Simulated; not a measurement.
# Geometry relaxation of C$_{5}$H$_{8}$O$_{2}$ (charge −1)

The run: geometry relaxation of C$_{5}$H$_{8}$O$_{2}$, charge −1, multiplicity 2. Method and program: PBE0/def2-SVP, UKS.

The geometry comes from this level: PBE0-D4/def2-TZVP. Figures and captions count atoms from 1; the log counts them from 0 in places.

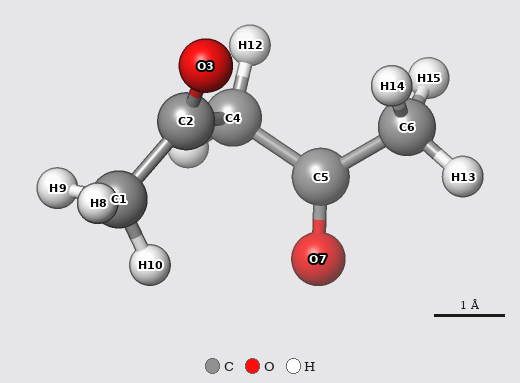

Figure 1. The starting structure (ball-and-stick view, seen at a tilt; atoms are numbered from 1 in the order of the input). Bond lengths as drawn: C–C 1.50 to 1.52 Å, C–H 1.09 Å and C–O 1.20 Å.

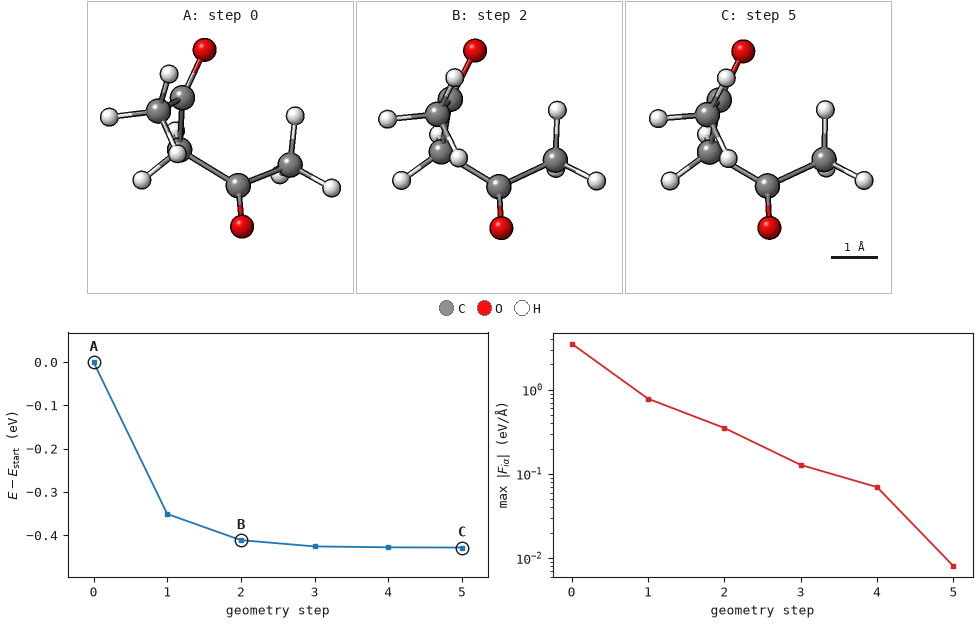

Figure 2. Frames of the relaxation (ball-and-stick view, seen at a tilt) above the curves, on which the letters mark them (the first geometry is step 0 here and step 1 in the log).

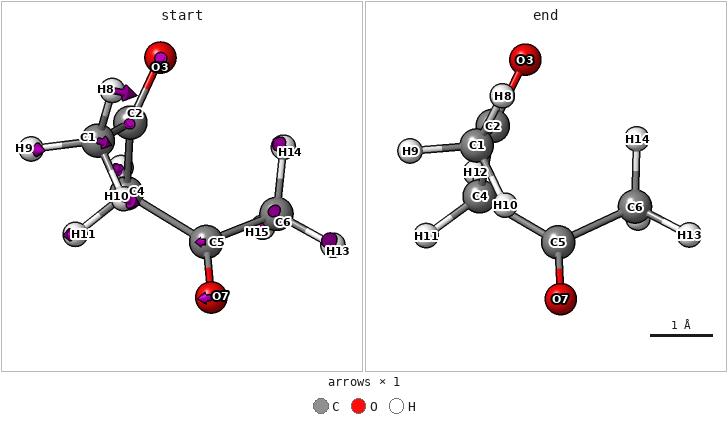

Figure 3. Before (left) and after (right) the relaxation, at one scale (ball-and-stick view, seen at a tilt). The pink arrows give the displacements, at true length. The largest moves after the best rigid fit, 0.46 Å, are those of H8 and H13. Largest moves by element: H 0.46 Å, C 0.27 Å, O 0.24 Å. Among the contacts that change: C2–O3 1.205 → 1.254 Å, C1–H10 1.094 → 1.108 Å, C1–C2 1.498 → 1.512 Å, C2–C4 1.523 → 1.510 Å. Among the angles that change: C2–C4–C5 107.1° → 97.5°, C2–C4–H11 111.0° → 114.1°, C2–C1–H9 109.3° → 112.2°. The energy falls by 0.428 eV in 5 geometry steps. Largest force component: 3.5 eV/Å at the start, 0.008 eV/Å at the end. (Atoms are counted from 1 in the order of the input.)

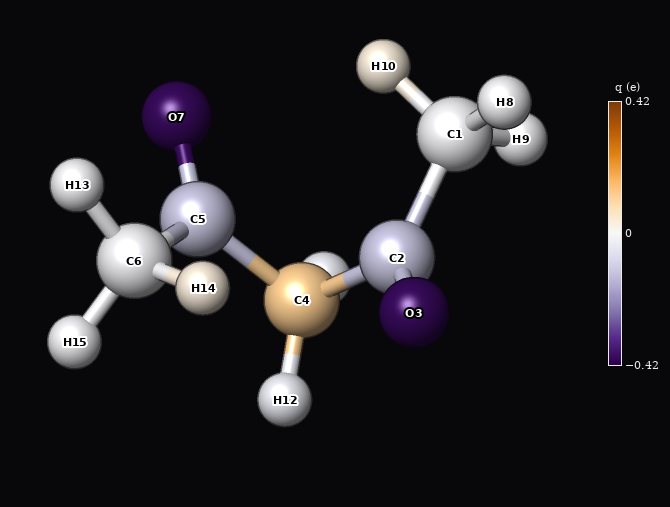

Figure 4. Mulliken charges, as the colour of each atom (ball-and-stick view, seen at a tilt; atoms are numbered from 1 in the order of the input; Mulliken charges depend strongly on the basis). By element: C −0.12 to +0.12, O −0.40 and H −0.03 to +0.03 e.

The input and output of the run follow.

## The input
```yaml
crystal:
  periodic: [false, false, false]
  atoms:
    - {symbol: C, position_ang: [-1.246790, 1.404960, -1.197430]}
    - {symbol: C, position_ang: [-0.047030, 0.511730, -1.113160]}
    - {symbol: O, position_ang: [1.038310, 0.818220, -1.536800]}
    - {symbol: C, position_ang: [-0.257300, -0.817030, -0.398680]}
    - {symbol: C, position_ang: [0.025440, -0.579860, 1.079180]}
    - {symbol: C, position_ang: [1.448310, -0.765260, 1.509870]}
    - {symbol: O, position_ang: [-0.851520, -0.224100, 1.824690]}
    - {symbol: H, position_ang: [-0.964220, 2.386950, -1.571630]}
    - {symbol: H, position_ang: [-1.986100, 0.954180, -1.866590]}
    - {symbol: H, position_ang: [-1.719030, 1.483740, -0.214080]}
    - {symbol: H, position_ang: [-1.288930, -1.154460, -0.498010]}
    - {symbol: H, position_ang: [0.439550, -1.542820, -0.817740]}
    - {symbol: H, position_ang: [1.584770, -0.416860, 2.531720]}
    - {symbol: H, position_ang: [2.114560, -0.233550, 0.824620]}
    - {symbol: H, position_ang: [1.709980, -1.825820, 1.444030]}
basis:
  gaussian:
    orbitals: def2-SVP
total_charge: -1
magnetization:
  spin_polarized: true
  initial_magnetization: 1
hamiltonian:
  xc: pbe0
relax: {}
```

Launched with:
```bash
dft run in.yaml --threads 8 --pin off --max-ram 17400MiB --events-out events.jsonl --progress --plain --runs-dir runs
```

## What the program printed
```
The last accepted step is kept in runs//last_step.txt (removed where the run ends without a failure and the disk answers)
Functional definition: PBE0
  name "PBE0"
  parameter a = 0.25
  parameter kappa = 0.804
  parameter beta = 0.06672455060314922
  exchange = (1 - a)*pbe_x(kappa = kappa, mu = beta*pi^2/3) + a*exact_x
  correlation = pbe_c(beta = beta)
1555 factors; integrals over basis functions are off by at most 3.4e-4 eV
mean field evaluation 1: about -9385.0969 eV, gradient 3.7e1 eV
mean field evaluation 2: about -9382.7376 eV, gradient 4.6e1 eV
mean field evaluation 4: about -9390.9682 eV, gradient 1.4e0 eV
mean field evaluation 8: about -9391.0325 eV, gradient 6.4e-2 eV
mean field evaluation 16: about -9391.0325 eV, gradient 2.0e-4 eV
mean field -9391.03251517 eV, -345.1140794620 hartree, gradient 2.7e-5 eV, S^2 0.756428; 0 other end points of the search recorded, 0 dependent functions left out
the calculation of the forces begins
reference -9391.03253955 eV, -345.1140803578 hartree; 28, 27 occupied and 110, 111 virtual orbitals, 1555 factors
relax step   1: F+E_penalty+E_count = -9391.03251517 eV  Δ(F+E_penalty+E_count) = +0.000e0 eV  max|allowed force component| = 3.537e0 eV/Å  Δτ_max = 0.0000 Å  (34 SCF iters, accepted)
these checks for a lower state are left out or cut short: starts, cluster_reference, orbital_swaps, neighbouring_geometries, increment
1555 factors; integrals over basis functions are off by at most 3.4e-4 eV
mean field -9391.38315621 eV, -345.1269652826 hartree, gradient 1.2e-5 eV, S^2 0.756956; 0 other end points of the search recorded, 0 dependent functions left out
the calculation of the forces begins
reference -9391.38317991 eV, -345.1269661536 hartree; 28, 27 occupied and 110, 111 virtual orbitals, 1555 factors
relax step   2: F+E_penalty+E_count = -9391.38315621 eV  Δ(F+E_penalty+E_count) = -3.506e-1 eV  max|allowed force component| = 7.839e-1 eV/Å  Δτ_max = 0.1957 Å  (35 SCF iters, accepted)
these checks for a lower state are left out or cut short: starts, cluster_reference, orbital_swaps, neighbouring_geometries, increment
1555 factors; integrals over basis functions are off by at most 3.6e-4 eV
mean field evaluation 32: about -9391.4436 eV, gradient 3.2e-3 eV
mean field -9391.44358745 eV, -345.1291860898 hartree, gradient 2.3e-5 eV, S^2 0.756910; 0 other end points of the search recorded, 0 dependent functions left out
the calculation of the forces begins
reference -9391.44361056 eV, -345.1291869391 hartree; 28, 27 occupied and 110, 111 virtual orbitals, 1555 factors
relax step   3: F+E_penalty+E_count = -9391.44358745 eV  Δ(F+E_penalty+E_count) = -6.043e-2 eV  max|allowed force component| = 3.520e-1 eV/Å  Δτ_max = 0.1987 Å  (34 SCF iters, accepted)
these checks for a lower state are left out or cut short: starts, cluster_reference, orbital_swaps, neighbouring_geometries, increment
1555 factors; integrals over basis functions are off by at most 3.4e-4 eV
mean field -9391.45803059 eV, -345.1297168653 hartree, gradient 2.3e-5 eV, S^2 0.756731; 0 other end points of the search recorded, 0 dependent functions left out
the calculation of the forces begins
reference -9391.45805368 eV, -345.1297177137 hartree; 28, 27 occupied and 110, 111 virtual orbitals, 1555 factors
relax step   4: F+E_penalty+E_count = -9391.45803059 eV  Δ(F+E_penalty+E_count) = -1.444e-2 eV  max|allowed force component| = 1.281e-1 eV/Å  Δτ_max = 0.0378 Å  (35 SCF iters, accepted)
these checks for a lower state are left out or cut short: starts, cluster_reference, orbital_swaps, neighbouring_geometries, increment
1555 factors; integrals over basis functions are off by at most 3.3e-4 eV
mean field -9391.46012820 eV, -345.1297939509 hartree, gradient 1.8e-5 eV, S^2 0.756704; 0 other end points of the search recorded, 0 dependent functions left out
the calculation of the forces begins
reference -9391.46015121 eV, -345.1297947967 hartree; 28, 27 occupied and 110, 111 virtual orbitals, 1555 factors
relax step   5: F+E_penalty+E_count = -9391.46012820 eV  Δ(F+E_penalty+E_count) = -2.098e-3 eV  max|allowed force component| = 6.978e-2 eV/Å  Δτ_max = 0.0398 Å  (36 SCF iters, accepted)
these checks for a lower state are left out or cut short: starts, cluster_reference, orbital_swaps, neighbouring_geometries, increment
1555 factors; integrals over basis functions are off by at most 3.3e-4 eV
mean field -9391.46067984 eV, -345.1298142233 hartree, gradient 2.3e-5 eV, S^2 0.756657; 0 other end points of the search recorded, 0 dependent functions left out
the calculation of the forces begins
reference -9391.46070287 eV, -345.1298150697 hartree; 28, 27 occupied and 110, 111 virtual orbitals, 1555 factors
relax step   6: F+E_penalty+E_count = -9391.46067984 eV  Δ(F+E_penalty+E_count) = -5.516e-4 eV  max|allowed force component| = 8.039e-3 eV/Å  Δτ_max = 0.0105 Å  (30 SCF iters, accepted)
1555 factors; integrals over basis functions are off by at most 3.3e-4 eV
mean field evaluation 64: about -9391.4606 eV, gradient 6.2e-2 eV
mean field -9391.46067984 eV, -345.1298142233 hartree, gradient 2.3e-5 eV, S^2 0.756657; 1 other end points of the search recorded, 0 dependent functions left out
the calculation of the forces begins
reference -9391.46070287 eV, -345.1298150697 hartree; 28, 27 occupied and 110, 111 virtual orbitals, 1555 factors
Total energy: -9391.46070287 eV, -345.1298150697 hartree
Atom 0 at    -1.089316     1.365408    -0.976928 Å, force     0.007129     0.000876    -0.002652 eV/Å
Atom 1 at    -0.001185     0.323176    -1.104327 Å, force    -0.006203    -0.000404    -0.000840 eV/Å
Atom 2 at     1.149259     0.602687    -1.516812 Å, force    -0.001229    -0.001502     0.003420 eV/Å
Atom 3 at    -0.322260    -1.021924    -0.498272 Å, force     0.002408     0.008039     0.003914 eV/Å
Atom 4 at    -0.100516    -0.645685     0.947064 Å, force     0.004580    -0.004542    -0.001836 eV/Å
Atom 5 at     1.346641    -0.549461     1.374787 Å, force    -0.006437     0.002330     0.003894 eV/Å
Atom 6 at    -1.042881    -0.265343     1.681283 Å, force     0.001204     0.001321    -0.003453 eV/Å
Atom 7 at    -0.667310     2.352922    -1.220610 Å, force    -0.002041     0.002392    -0.000147 eV/Å
Atom 8 at    -1.939822     1.169588    -1.662580 Å, force     0.002547    -0.003223     0.000109 eV/Å
Atom 9 at    -1.506697     1.372661     0.049878 Å, force     0.002481    -0.002990     0.002561 eV/Å
Atom 10 at    -1.369608    -1.343827    -0.641507 Å, force    -0.002241    -0.003211     0.003274 eV/Å
Atom 11 at     0.384524    -1.779938    -0.881609 Å, force     0.001172    -0.000303    -0.004810 eV/Å
Atom 12 at     1.397089    -0.038767     2.349105 Å, force     0.003110     0.000041     0.001476 eV/Å
Atom 13 at     1.941471     0.006234     0.622471 Å, force    -0.002859     0.001467    -0.003187 eV/Å
Atom 14 at     1.820612    -1.547712     1.478047 Å, force    -0.003621    -0.000291    -0.001724 eV/Å
Dipole moment:    -0.054074    -0.171488    -0.083600 e Å
```

## Trajectory as extended XYZ (Å, eV, eV/Å), 6 frames, from step=1 to step=6
```
15
Properties=species:S:1:pos:R:3:forces:R:3 step=1 energy=-9391.03252
C    -1.2468    1.4050   -1.1974    0.1164  -0.2432   0.4231
C    -0.0470    0.5117   -1.1132   -2.3642  -1.6492   1.5452
O     1.0383    0.8182   -1.5368    3.5372   1.1929  -1.4803
C    -0.2573   -0.8170   -0.3987    0.1886   0.6004   0.2928
C     0.0254   -0.5799    1.0792    1.5925  -0.8070  -2.7418
C     1.4483   -0.7653    1.5099   -0.1162   0.2419  -0.4233
O    -0.8515   -0.2241    1.8247   -2.7901   1.1825   2.6354
H    -0.9642    2.3870   -1.5716    0.1077   0.3934  -0.1306
H    -1.9861    0.9542   -1.8666   -0.5064  -0.0869  -0.3466
H    -1.7190    1.4837   -0.2141   -0.2725   0.1577   0.3561
H    -1.2889   -1.1545   -0.4980   -0.6089  -0.3509   0.0042
H     0.4395   -1.5428   -0.8177    0.3534  -0.4567  -0.3979
H     1.5848   -0.4169    2.5317    0.0641   0.1511   0.3956
H     2.1146   -0.2336    0.8246    0.3885   0.2089  -0.1766
H     1.7100   -1.8258    1.4440    0.3101  -0.5348   0.0447
15
Properties=species:S:1:pos:R:3:forces:R:3 step=2 energy=-9391.38316
C    -1.1722    1.3852   -1.0939    0.0594  -0.1254  -0.1221
C    -0.0030    0.4212   -1.1230   -0.6884  -0.3614   0.5616
O     1.1236    0.7278   -1.5477    0.5530   0.1506  -0.1834
C    -0.2863   -0.9087   -0.4434    0.0512   0.1631   0.0795
C    -0.0570   -0.6110    1.0295    0.5449  -0.0967  -0.7839
C     1.3994   -0.6644    1.4459   -0.1381  -0.1231   0.0004
O    -0.9694   -0.2367    1.7853   -0.4420   0.2025   0.3553
H    -0.8455    2.3844   -1.4161    0.0309   0.0536  -0.0192
H    -1.9808    1.0374   -1.7773    0.0441   0.0936   0.0783
H    -1.6206    1.4425   -0.0872   -0.0222  -0.0056   0.1372
H    -1.3320   -1.2433   -0.5620   -0.0937  -0.0389  -0.1202
H     0.4194   -1.6538   -0.8512    0.0337  -0.1513   0.0277
H     1.5182   -0.2489    2.4570   -0.0054   0.0274   0.0588
H     2.0407   -0.1148    0.7357    0.0480   0.0871  -0.0977
H     1.7654   -1.7169    1.4483    0.0246   0.1245   0.0277
15
Properties=species:S:1:pos:R:3:forces:R:3 step=3 energy=-9391.44359
C    -1.1018    1.3693   -0.9963   -0.0959  -0.0763  -0.2976
C     0.0100    0.3348   -1.1172   -0.0881   0.2474   0.1252
O     1.1631    0.6281   -1.5161   -0.1979  -0.0905   0.0729
C    -0.3160   -1.0025   -0.4890   -0.0207  -0.0648  -0.0325
C    -0.1076   -0.6442    0.9660    0.2217   0.1758   0.0807
C     1.3545   -0.5679    1.3874   -0.0226  -0.3018   0.1141
O    -1.0428   -0.2452    1.7018    0.1425  -0.0863  -0.1575
H    -0.7197    2.3727   -1.2628    0.0129  -0.1826   0.0199
H    -1.9579    1.1302   -1.6814    0.2680   0.0926   0.2446
H    -1.5195    1.3911    0.0314    0.0384  -0.0502  -0.0274
H    -1.3680   -1.3194   -0.6432    0.1259   0.0153  -0.0001
H     0.3950   -1.7677   -0.8627   -0.0998   0.0663   0.0397
H     1.4409   -0.0836    2.3783   -0.0928  -0.0701  -0.1427
H     1.9573   -0.0056    0.6447   -0.0633  -0.0269  -0.0102
H     1.8124   -1.5900    1.4591   -0.1284   0.3520  -0.0292
15
Properties=species:S:1:pos:R:3:forces:R:3 step=4 energy=-9391.45803
C    -1.0900    1.3649   -0.9840   -0.0342  -0.0003  -0.1157
C     0.0070    0.3272   -1.1111   -0.0607   0.0884   0.0407
O     1.1582    0.6118   -1.5186   -0.0676  -0.0401   0.0429
C    -0.3192   -1.0124   -0.4938   -0.0168  -0.0540  -0.0261
C    -0.1072   -0.6445    0.9558    0.1019   0.0420   0.0254
C     1.3452   -0.5553    1.3790    0.0017  -0.0998   0.0657
O    -1.0467   -0.2577    1.6907    0.0498  -0.0201  -0.0735
H    -0.6877    2.3570   -1.2502   -0.0024  -0.0657   0.0120
H    -1.9507    1.1443   -1.6562    0.1019   0.0310   0.0881
H    -1.4946    1.3846    0.0483    0.0046  -0.0095  -0.0102
H    -1.3683   -1.3313   -0.6456    0.0484   0.0074   0.0023
H     0.3888   -1.7757   -0.8697   -0.0371   0.0275   0.0150
H     1.4094   -0.0674    2.3662   -0.0263  -0.0250  -0.0560
H     1.9370    0.0157    0.6350   -0.0110  -0.0101   0.0005
H     1.8188   -1.5611    1.4542   -0.0523   0.1281  -0.0113
15
Properties=species:S:1:pos:R:3:forces:R:3 step=5 energy=-9391.46013
C    -1.0925    1.3656   -0.9786    0.0036   0.0005  -0.0060
C    -0.0045    0.3245   -1.1059    0.0698   0.0221   0.0056
O     1.1451    0.6088   -1.5197   -0.0288  -0.0321   0.0144
C    -0.3216   -1.0197   -0.4972   -0.0013  -0.0048  -0.0026
C    -0.0975   -0.6479    0.9485   -0.0474   0.0503   0.0297
C     1.3491   -0.5520    1.3752   -0.0034  -0.0039   0.0056
O    -1.0371   -0.2667    1.6869    0.0122  -0.0195  -0.0399
H    -0.6664    2.3524   -1.2169   -0.0107   0.0141  -0.0055
H    -1.9375    1.1715   -1.6709   -0.0145   0.0060  -0.0037
H    -1.5161    1.3715    0.0452    0.0042  -0.0112   0.0139
H    -1.3691   -1.3407   -0.6411   -0.0044  -0.0167   0.0105
H     0.3855   -1.7778   -0.8795   -0.0019  -0.0028  -0.0199
H     1.3971   -0.0360    2.3466    0.0138  -0.0020   0.0110
H     1.9476   -0.0019    0.6223   -0.0057   0.0067  -0.0164
H     1.8179   -1.5516    1.4850    0.0144  -0.0066   0.0033
15
Properties=species:S:1:pos:R:3:forces:R:3 step=6 energy=-9391.46068
C    -1.0893    1.3654   -0.9769    0.0071   0.0009  -0.0027
C    -0.0012    0.3232   -1.1043   -0.0062  -0.0004  -0.0008
O     1.1493    0.6027   -1.5168   -0.0012  -0.0015   0.0034
C    -0.3223   -1.0219   -0.4983    0.0024   0.0080   0.0039
C    -0.1005   -0.6457    0.9471    0.0046  -0.0045  -0.0018
C     1.3466   -0.5495    1.3748   -0.0064   0.0023   0.0039
O    -1.0429   -0.2653    1.6813    0.0012   0.0013  -0.0035
H    -0.6673    2.3529   -1.2206   -0.0020   0.0024  -0.0001
H    -1.9398    1.1696   -1.6626    0.0025  -0.0032   0.0001
H    -1.5067    1.3727    0.0499    0.0025  -0.0030   0.0026
H    -1.3696   -1.3438   -0.6415   -0.0022  -0.0032   0.0033
H     0.3845   -1.7799   -0.8816    0.0012  -0.0003  -0.0048
H     1.3971   -0.0388    2.3491    0.0031   0.0000   0.0015
H     1.9415    0.0062    0.6225   -0.0029   0.0015  -0.0032
H     1.8206   -1.5477    1.4780   -0.0036  -0.0003  -0.0017
```

## Key numbers

- outcome: converged
- total energy: −345.129815 hartree
- basis functions: 138
- largest force: 0.009 eV/Å
- ⟨S²⟩: 0.757
- SCF solution under orbital rotations: stable
- hardware: 8 threads of Arm Neoverse V2, 24 GiB of memory available, shared host
- wall time: 14 s (CPU time 1.7 min)
- peak memory: 0.55 GiB
